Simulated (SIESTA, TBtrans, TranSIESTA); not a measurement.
# Transport through graphene, current along armchair, 3 cells wide; a Co atom over a ring, part 2 of 5

How does graphene, current along armchair, 3 cells wide; a Co atom over a ring carry current as the voltage rises? The current runs along the third cell vector; the first and last atoms are layers of the leads.

SIESTA 5.4.2, TranSIESTA 5.4.2 and TBtrans 5.4.2; PBE, numerical atomic orbitals (SZ), PseudoDojo norm-conserving files converted to PSML; Green functions with half-infinite leads (the session's first sound run).

So far. Step 2 (The electrode): SIESTA lists orbital radii in bohr. The longest on the lead's atoms, 5.44 bohr, is 2.88 Å, so two such orbitals overlap up to 5.75 Å; the nearest atoms of layers two apart are 9.31 Å apart. The projectors of the pseudopotentials let the Hamiltonian reach a little farther than the overlap. Step 3 (Self-consistent junction, 0 V): The open region is not held to a fixed charge; it ends 0.027 electron under neutrality, which is small.

### 4. Transmission at zero bias

This step: PBE, numerical atomic orbitals (SZ), PseudoDojo norm-conserving files converted to PSML; open system by non-equilibrium Green functions (TBtrans 5.4.2).

With the Hamiltonian fixed, the transmission follows on an energy grid along the real axis; no further self-consistency is needed.

File TBT.fdf:

```
TS.Voltage 0 eV
%block TBT.k
  42 0 0 0.0
  0 1 0 0.0
  0 0 1 0.0
%endblock TBT.k
%block TBT.Contour.line
  from -1.515 eV to 1.515 eV
  delta 0.03 eV
  method mid-rule
%endblock TBT.Contour.line
TBT.T.Bulk true
TBT.DOS.Gf true
TBT.T.Eig 0
TBT.Elecs.Eta 0.0001 eV
%include DEV.fdf
```

Launch:

```sh
OMP_NUM_THREADS=1 mpirun -n 4 tbtrans TBT.fdf > main.tbt0.out
```

Output:

```text
[set-up: chosen lines alone; mixer, timer, moment and ruler lines and repeats of a warning are left out throughout]
                           *  WELCOME TO TBtrans  *
reinit: Reading from file TBT.fdf
reinit: System Label: DEV
tbt: Number of transport k-points = 22
tbt: Electronic temperature (reference)             =  300.0000 K
tbt: No applied bias
tbt:           >> Electrodes <<
tbt: >> Left
tbt:   Chemical shift                               =    0.000000 eV
tbt:   Electronic temperature                       =  300.000000 K
tbt:   Electrode self-energy imaginary Eta          =  0.1000E-03 eV
tbt: >> Right
tbt:   Chemical shift                               =    0.000000 eV
tbt:   Electronic temperature                       =  300.000000 K
tbt:   Electrode self-energy imaginary Eta          =  0.1000E-03 eV
ts:              >> TBtrans contour <<
 Left principal cell is perfect!
 Right principal cell is perfect!
Region (49): [A]-device
  [ 25 -- 73 ]
  [ 1 -- 24 ]
  [ 25 -- 39 ]
  [ 74 -- 97 ]
  [ 59 -- 73 ]
Region (4): [TRI] device region
tbt: [memory] sum of electrode and sparse: 2.402 MB
tbt: Estimated file size of DEV.TBT_UP.nc: 3.374 MB
[...]
Currents (ensure entire Fermi function window):
Left -> Right, V [V] / I [A]:  0.00000     V /  0.00000     A
Left -> Right, V [V] / P [W]:  0.00000     V /  0.00000     W
[...]
tbt: Estimated file size of DEV.TBT_DN.nc: 3.374 MB
[...]
Currents (ensure entire Fermi function window):
Left -> Right, V [V] / I [A]:  0.00000     V /  0.00000     A
Left -> Right, V [V] / P [W]:  0.00000     V /  0.00000     W
```

Run time: 54 s. Hardware: 4 MPI ranks of Intel Xeon Platinum 8488C (Sapphire Rapids), shared host; peak memory 0.2 GiB.

Each spin; set to 0 where a lead has no channel. The transmission by energy, zero at the Fermi level:

```
energy (eV)     up    down
     -1.410  0.779   0.170
     -1.200  0.583   0.182
     -0.990  0.440  0.0439
     -0.810  0.347  0.0371
     -0.600  0.259  0.0374
     -0.390  0.179  0.0320
     -0.210  0.103  0.0196
      0.000      0       0
      0.210  0.130  0.0191
      0.390  0.303  0.0590
      0.600  0.460   0.257
      0.810  0.622   0.570
      0.990  0.797   0.757
      1.200   1.01   0.989
      1.410   1.24    1.23
```

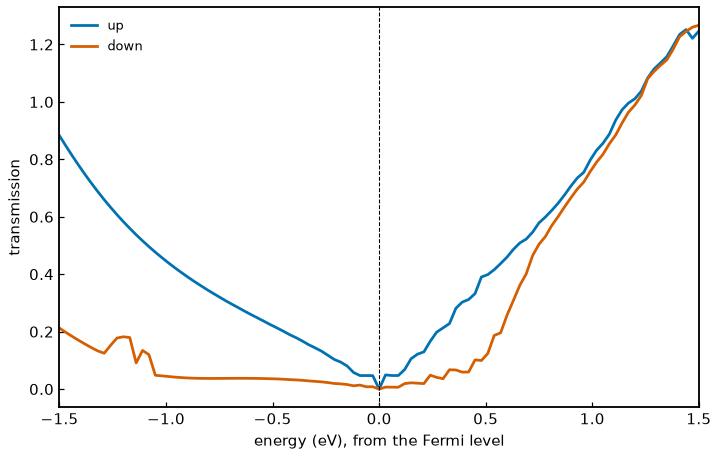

Transmission, plotted against energy.

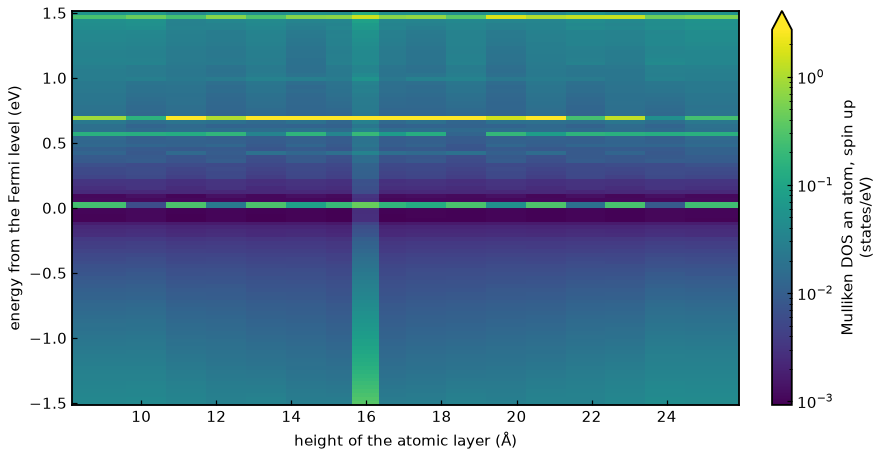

Mulliken DOS an atom, spin up over height of the atomic layer and energy from the Fermi level.

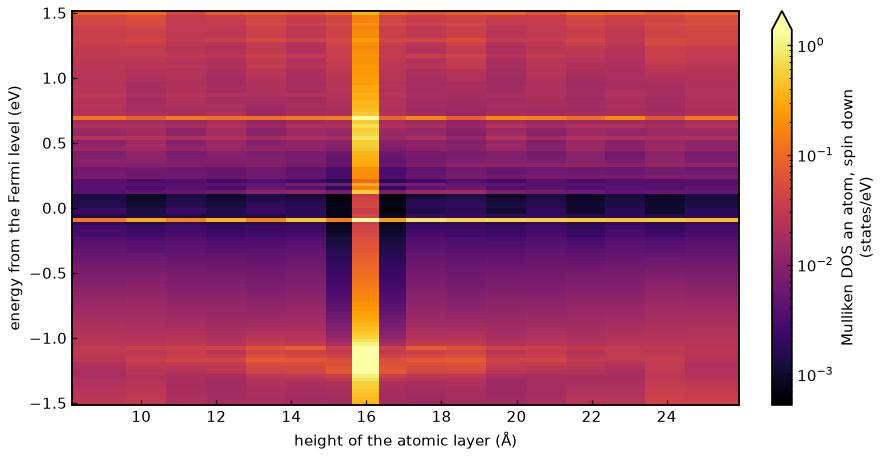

Mulliken DOS an atom, spin down over height of the atomic layer and energy from the Fermi level.

Each spin. Table of open channels of the lead, up = down by energy, zero at the Fermi level:

```
energy (eV)  open channels of the lead, up = down
     -1.410                                  1.29
     -1.200                                  1.05
     -0.990                                 0.904
     -0.810                                 0.714
     -0.600                                 0.524
     -0.390                                 0.333
     -0.210                                 0.143
      0.000                                4.4e-4
      0.210                                 0.143
      0.390                                 0.333
      0.600                                 0.524
      0.810                                 0.714
      0.990                                 0.904
      1.200                                  1.09
      1.410                                  1.33
```

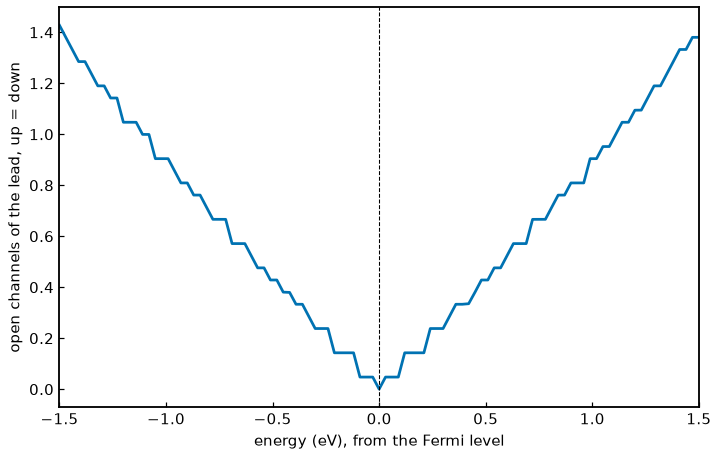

Open channels of the lead, up = down against energy.

The leads' Fermi level lies at the Dirac point, where hardly a channel is open and T hangs on the transverse mesh, so it is read away from that point, where few mesh points still carry it. At -0.18 eV T is 0.0561 of 0.143 channels. At +0.18 eV T is 0.0711 of 0.143 channels.

### 5. Self-consistent junction under bias, case first run, bias 0.2 V

This step: PBE, numerical atomic orbitals (SZ), PseudoDojo norm-conserving files converted to PSML; open system by non-equilibrium Green functions (TranSIESTA 5.4.2).

The lower lead's level is set to +0.1 eV and the upper one's to -0.1 eV. The run starts from the density of the voltage before, since a large jump in bias often fails to converge.

File DEV.fdf:

```
SystemLabel DEV
NumberOfAtoms 97
NumberOfSpecies 2
%block ChemicalSpeciesLabel
  1 6 C
  2 27 Co
%endblock ChemicalSpeciesLabel
LatticeConstant 1.0 Ang
%block LatticeVectors
  7.380000 0.000000 0.000000
  0.000000 12.000000 0.000000
  0.000000 0.000000 34.086760
%endblock LatticeVectors
AtomicCoordinatesFormat Ang
%block AtomicCoordinatesAndAtomicSpecies
  0.000000 6.000000 0.355141 1
  2.460000 6.000000 0.355141 1
  4.920000 6.000000 0.355141 1
  0.000000 6.000000 1.775281 1
  2.460000 6.000000 1.775281 1
  4.920000 6.000000 1.775281 1
  1.230000 6.000000 2.485564 1
  3.690000 6.000000 2.485564 1
  6.150000 6.000000 2.485564 1
  1.230000 6.000000 3.905704 1
  3.690000 6.000000 3.905704 1
  6.150000 6.000000 3.905704 1
  0.000000 6.000000 4.615986 1
  2.460000 6.000000 4.615986 1
  4.920000 6.000000 4.615986 1
  0.000000 6.000000 6.036126 1
  2.460000 6.000000 6.036126 1
  4.920000 6.000000 6.036126 1
  1.230000 6.000000 6.746409 1
  3.690000 6.000000 6.746409 1
  6.150000 6.000000 6.746409 1
  1.230000 6.000000 8.166549 1
  3.690000 6.000000 8.166549 1
  6.150000 6.000000 8.166549 1
  0.000000 6.000000 8.876831 1
  2.460000 6.000000 8.876831 1
  4.920000 6.000000 8.876831 1
  0.000000 6.000000 10.296971 1
  2.460000 6.000000 10.296971 1
  4.920000 6.000000 10.296971 1
[... 61 atom lines left out ...]
  1.230000 6.000000 32.311479 1
  3.690000 6.000000 32.311479 1
  6.150000 6.000000 32.311479 1
  1.230000 6.000000 33.731618 1
  3.690000 6.000000 33.731618 1
  6.150000 6.000000 33.731618 1
%endblock AtomicCoordinatesAndAtomicSpecies
%block DM.InitSpin
  45 0.50
  46 2.00
  56 0.50
  58 0.50
  60 0.50
%endblock DM.InitSpin
XC.Functional GGA
XC.Authors PBE
PAO.BasisSize SZ
PAO.EnergyShift 0.01 Ry
PAO.SplitNorm 0.15
Mesh.Cutoff 300 Ry
ElectronicTemperature 300 K
Spin polarized
MaxSCFIterations 120
SCF.MustConverge true
SCF.DM.Tolerance 0.002
SCF.H.Tolerance 0.03 eV
TS.SCF.DM.Tolerance 0.0001
TS.SCF.H.Tolerance 3.675e-04 Ry
SCF.Mixer.Method Pulay
SCF.Mixer.Weight 0.05
SCF.Mixer.History 4
WriteMullikenPop 1
%block kgrid.MonkhorstPack
  10 0 0 0.0
  0 1 0 0.0
  0 0 2 0.0
%endblock kgrid.MonkhorstPack
%block TS.Elecs
  Left
  Right
%endblock TS.Elecs
%block TS.Elec.Left
  HS ELEC.TSHS
  DM-init bulk
  chemical-potential Left
  semi-inf-direction -A3
  electrode-position 1
  bulk true
  Eta 0.0001 eV
  Out-of-core true
  tbt.Out-of-core false
%endblock TS.Elec.Left
%block TS.Elec.Right
  HS ELEC.TSHS
  DM-init bulk
  chemical-potential Right
  semi-inf-direction +A3
  electrode-position end -1
  bulk true
  Eta 0.0001 eV
  Out-of-core true
  tbt.Out-of-core false
%endblock TS.Elec.Right
%block TS.ChemPots
  Left
  Right
%endblock TS.ChemPots
%block TS.ChemPot.Left
  mu V/2
  contour.eq
    begin
      C-Left
      T-Left
    end
%endblock TS.ChemPot.Left
%block TS.Contour.C-Left
  part circle
  from -120.0 eV + V/2 to -10 kT + V/2
  points 40
  method g-legendre
%endblock TS.Contour.C-Left
%block TS.Contour.T-Left
  part tail
  from prev to inf
  points 10
  method g-fermi
%endblock TS.Contour.T-Left
%block TS.ChemPot.Right
  mu -V/2
  contour.eq
    begin
      C-Right
      T-Right
    end
%endblock TS.ChemPot.Right
%block TS.Contour.C-Right
  part circle
  from -120.0 eV - V/2 to -10 kT - V/2
  points 40
  method g-legendre
%endblock TS.Contour.C-Right
%block TS.Contour.T-Right
  part tail
  from prev to inf
  points 10
  method g-fermi
%endblock TS.Contour.T-Right
TS.Elecs.Neglect.Principal true
TS.Contours.Eq.Pole 2.5 eV
%block TS.Contours.nEq
  neq
%endblock TS.Contours.nEq
%block TS.Contour.nEq.neq
  part line
  from -|V|/2 - 5 kT to |V|/2 + 5 kT
  delta 0.02 eV
  method mid-rule
%endblock TS.Contour.nEq.neq
SaveElectrostaticPotential true
DM.UseSaveDM true
SolutionMethod transiesta
TS.Voltage 0.2 eV
TS.SCF.dQ.Converge false
TS.Contours.nEq.Eta 0.005 eV
```

Launch:

```sh
OMP_NUM_THREADS=1 mpirun -n 4 siesta DEV.fdf > main.scf0.2.out
```

Output:

```text
[set-up: chosen lines alone; mixer, timer, moment and ruler lines and repeats of a warning are left out throughout]
                           *  WELCOME TO SIESTA  *
reinit: Reading from file DEV.fdf
reinit: System Label: DEV
Semicore shell(s) with  8 electrons included in the valence for Co
# WARNING: This information might be incomplete!
siesta: System type = slab
initatomlists: Number of atoms, orbitals, and projectors:     97   394   786
redata: Spin configuration                          = collinear
redata: Mesh Cutoff                                 =   300.0000 Ry
redata: Max. number of SCF Iter                     =      120
Total number of electrons:   401.000000
siesta: k-grid: Number of k-points = 12
Electrode: Left has very few k-points in the semi-infinite direction, at least 20 is recommended.
ts: Voltage                                         =    0.2000 Volts
ts: Electronic temperature                          =  300.000000 K
ts: Solution method                                 =    BTD
ts:           >> Electrodes <<
ts: >> Left
ts:   Semi-infinite direction for electrode         = negative wrt. E3
ts:   Chemical shift                                =    0.100000 eV
ts:   Electronic temperature                        =  300.000000 K
ts:   Bulk H, S in electrode region                 =    T
ts: >> Right
ts:   Semi-infinite direction for electrode         = positive wrt. E3
ts:   Chemical shift                                =   -0.100000 eV
ts:   Electronic temperature                        =  300.000000 K
ts:   Bulk H, S in electrode region                 =    T
ts:            >> Residual contour <<
ts:    Number of poles                              =   16
ts:    Number of poles                              =   16
ts:          >> Equilibrium contour <<
ts:         >> non-Equilibrium contour <<
 Left principal cell is perfect!
 Right principal cell is perfect!
Attempting to read DM, EDM from TSDE file... Succeeded...
                     *  WELCOME TO TRANSIESTA  *
InitMesh: MESH = 80 x 128 x 360 = 3686400
InitMesh: Mesh cutoff (required, used) =   300.000   308.273 Ry
[...]
transiesta: Charge distribution, target =    401.00000
Total charge                  [Q]  :    201.30467    199.66841    400.97308
Device                        [D]  :    102.86399    101.22994
Left                          [E1] :    45.59062     45.59062
Left                 / device [C1] :     2.42745      2.42622
Right                         [E2] :    45.59062     45.59062
Right                / device [C2] :     2.42261      2.42163
Other                         [O]  :      2.40938      2.40938
Excess charge                [dQ]  : -2.69208E-02
ts-q:         D        E1        C1        E2        C2         dQ    Qup-Qdn
ts-q:   204.199    91.181     4.861    91.181     4.835  0.765E-01  0.157E+01
[...]
iscf     Eharris(eV)        E_KS(eV)     FreeEng(eV)     dDmax    Ef(eV) dHmax(eV)
ts-scf:    1   -24411.626593   -24411.356366   -24411.356366  0.053474 -6.439061  2.358447
[... cut ...]
[...]
transiesta: Charge distribution, target =    401.00000
Total charge                  [Q]  :    201.31952    199.65444    400.97396
Device                        [D]  :    102.87947    101.21629
Left                          [E1] :    45.59062     45.59062
Left                 / device [C1] :     2.42784      2.42589
Right                         [E2] :    45.59062     45.59062
Right                / device [C2] :     2.42159      2.42164
Other                         [O]  :      2.40938      2.40938
Excess charge                [dQ]  : -2.60382E-02
[...]
siesta: Final energy (eV):
siesta:  Band Struct. =   -7000.626760
siesta:       Kinetic =   11937.157045
siesta:       Hartree =   43150.425651
siesta:         Edftu =       0.000000
siesta:       Eso     =       0.000000
siesta:    Ext. field =       0.000000
siesta:         Exch. =   -5674.470036
siesta:         Corr. =    -527.451157
siesta:     Bulk bias =       0.000000
siesta:   Exch.-corr. =   -6201.921193
siesta:  Ion-electron =  -98738.494643
siesta:       Ion-ion =   30125.656850
siesta:       Ekinion =       0.000000
siesta: D3 dispersion =       0.000000
siesta:         Total =  -19727.176290
ts:         E-dN  =      -0.212563
ts:     Band Stru =   -3974.458931
ts:       Kinetic =    7040.045899
ts:      Ion-elec =  -98525.106014
ts:         Total =  -24410.898806
siesta:         Fermi =      -6.439061
[...]
WARNING: BASIS_ENTHALPY and BASIS_HARRIS_ENTHALPY files are deprecated. They will be removed in future releases.
[...]
dhscf: Vacuum level (max, mean) =    0.400999   -0.186390 eV
[...]
Job completed
Job completed
```

Run time: 94 s. Hardware: 4 MPI ranks; peak memory 1.4 GiB.

This step gave:

| Property | Result |
| --- | --- |
| excess charge of the open region | -0.026 e |

Electrostatic, mean over the points within 1.5 Å of the atoms' projections. Potential energy less that at 0 V, bias 0.2 V against z:

```
z (Å)  potential energy less that at 0 V, bias 0.2 V (eV)
  0.0                                              0.0999
  2.5                                              0.0978
  5.0                                              0.0964
  7.5                                              0.0974
 10.0                                              0.0985
 12.5                                              0.0939
 15.0                                              0.0623
 17.5                                             -0.0272
 20.0                                             -0.0669
 22.5                                             -0.0821
 25.0                                             -0.0926
 27.5                                             -0.0952
 30.0                                             -0.0964
 32.5                                             -0.0990
```

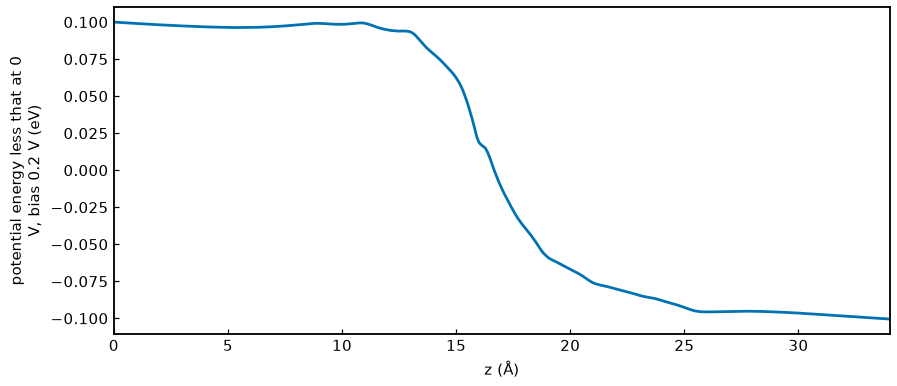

Potential energy less that at 0 V, bias 0.2 V against z.

Mulliken moment by element, in μB:

```
element  atoms  mean  spread (r.m.s.)  least  largest
      C     96  0.00             0.00  -0.02     0.01
     Co      1  1.85             0.00   1.85     1.85
```

The atoms farthest from the mean of their element:

```
atom        x, y, z (Å)  Mulliken moment (μB)
 C44  3.69, 6.00, 15.27                 -0.02
 C45  6.15, 6.00, 15.27                 -0.02
 C48  3.69, 6.00, 16.69                 -0.01
 C39  4.92, 6.00, 13.14                 -0.01
 C49  6.15, 6.00, 16.69                 -0.01
 C31  1.23, 6.00, 11.01                 -0.01
 C41  2.46, 6.00, 14.56                 -0.01
 C52  4.92, 6.00, 17.40                 -0.01
```

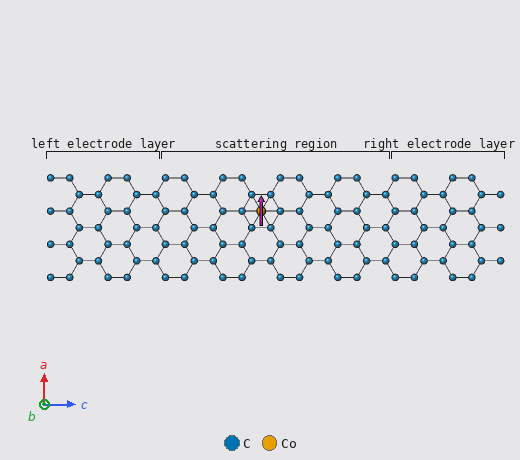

Mulliken moment as arrows, the longest 1.85 μB. Up and down stand for the sign. Arrows give size and sign along the axis of quantisation, drawn up and down the page. Some periodic images of atoms are drawn too.

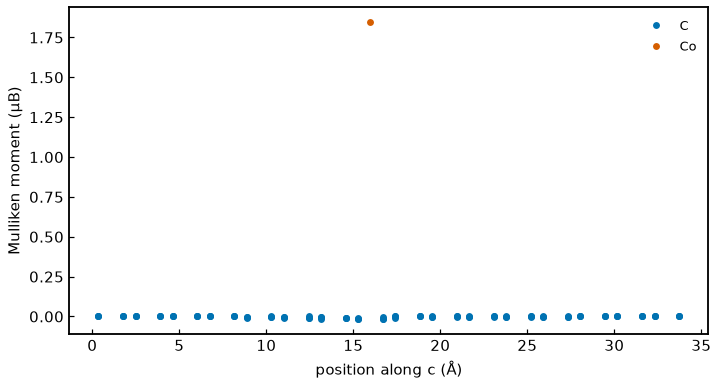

Mulliken moment along the cell.

The open region is not held to a fixed charge; it ends 0.026 electron under neutrality, which is small.

### 6. Transmission and current under bias, case first run, bias 0.2 V

This step: PBE, numerical atomic orbitals (SZ), PseudoDojo norm-conserving files converted to PSML; open system by non-equilibrium Green functions (TBtrans 5.4.2).

The transmission is formed anew from the Hamiltonian under bias, and the current is its integral weighted by the difference of the leads' Fermi functions.

TBT.fdf, as its differences from that of step 4:

```diff
@@ -1,2 +1,2 @@
-TS.Voltage 0 eV
+TS.Voltage 0.2 eV
 %block TBT.k
```

Launch:

```sh
OMP_NUM_THREADS=1 mpirun -n 4 tbtrans TBT.fdf > main.tbt0.2.out
```

Output:

```text
[set-up: chosen lines alone; mixer, timer, moment and ruler lines and repeats of a warning are left out throughout]
                           *  WELCOME TO TBtrans  *
reinit: Reading from file TBT.fdf
reinit: System Label: DEV
tbt: Number of transport k-points = 22
tbt: Electronic temperature (reference)             =  300.0000 K
tbt: Voltage                                        =    0.2000 Volts
tbt:           >> Electrodes <<
tbt: >> Left
tbt:   Chemical shift                               =    0.100000 eV
tbt:   Electronic temperature                       =  300.000000 K
tbt:   Electrode self-energy imaginary Eta          =  0.1000E-03 eV
tbt: >> Right
tbt:   Chemical shift                               =   -0.100000 eV
tbt:   Electronic temperature                       =  300.000000 K
tbt:   Electrode self-energy imaginary Eta          =  0.1000E-03 eV
ts:              >> TBtrans contour <<
 Left principal cell is perfect!
 Right principal cell is perfect!
Region (49): [A]-device
  [ 25 -- 73 ]
  [ 1 -- 24 ]
  [ 25 -- 39 ]
  [ 74 -- 97 ]
  [ 59 -- 73 ]
Region (4): [TRI] device region
tbt: [memory] sum of electrode and sparse: 2.402 MB
tbt: Estimated file size of DEV.TBT_UP.nc: 3.374 MB
[...]
Currents (ensure entire Fermi function window):
Left -> Right, V [V] / I [A]: 0.200000     V / 0.367475E-06 A
Left -> Right, V [V] / P [W]: 0.200000     V / -.367192E-07 W
[...]
tbt: Estimated file size of DEV.TBT_DN.nc: 3.374 MB
[...]
Currents (ensure entire Fermi function window):
Left -> Right, V [V] / I [A]: 0.200000     V / 0.634041E-07 A
Left -> Right, V [V] / P [W]: 0.200000     V / -.676202E-08 W
```

The job ended after 54 s (4 MPI ranks; peak memory 0.2 GiB).

Numbers from this step:

| Quantity | Value |
| --- | --- |
| transmission of spin up | 0.04724 |
| transmission of spin down | 0.007859 |
| current | 4.31e-7 A, both spins |

Each spin; bias 0.2 V. Table of transmission by energy, zero at the mean Fermi level:

```
energy (eV)      up     down
    -1.5000   0.897    0.227
    -1.2600   0.641    0.121
    -0.9900   0.440   0.0472
    -0.7500   0.316   0.0335
    -0.5100   0.211   0.0311
    -0.2400  0.0952   0.0174
     0.0000  0.0472  0.00786
     0.2400   0.121   0.0181
     0.5100   0.316   0.0752
     0.7500   0.525    0.420
     0.9900   0.736    0.706
     1.2600   0.994    0.984
     1.5000    1.20     1.22
```

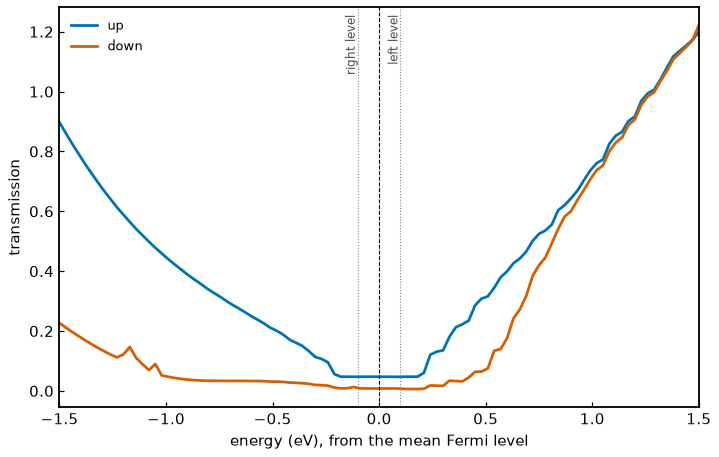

Transmission, plotted against energy.

The current is 0.431 μA for both spins, so I/V is 0.0278 G0. TBtrans prints each spin apart. By hand: Landauer's sum over the window from -0.1 to 0.1 eV: T (mean of the spins) at five even points is 0.0286, 0.0277, 0.0276, 0.0277, 0.0271, Simpson's rule gives a mean of 0.0277, and I ≈ 77.48 µS × 0.0277 × 0.2 V = 0.429 μA, with sharp Fermi edges.

(Part 2 of 5 ends here.)

[Logs are printed without paths, hosts, clocks, repeated set-up lines and the standing remarks that a program may print on its own settings, such as how far it seeks lower states.]

[Hosts, paths, dates, database ids (printed as entryN), source tags and the programs' standing remarks are cut or masked in the printed files.]

[The hand estimate by Mott's formula is printed only where it lies within 25 % of the full integral.]
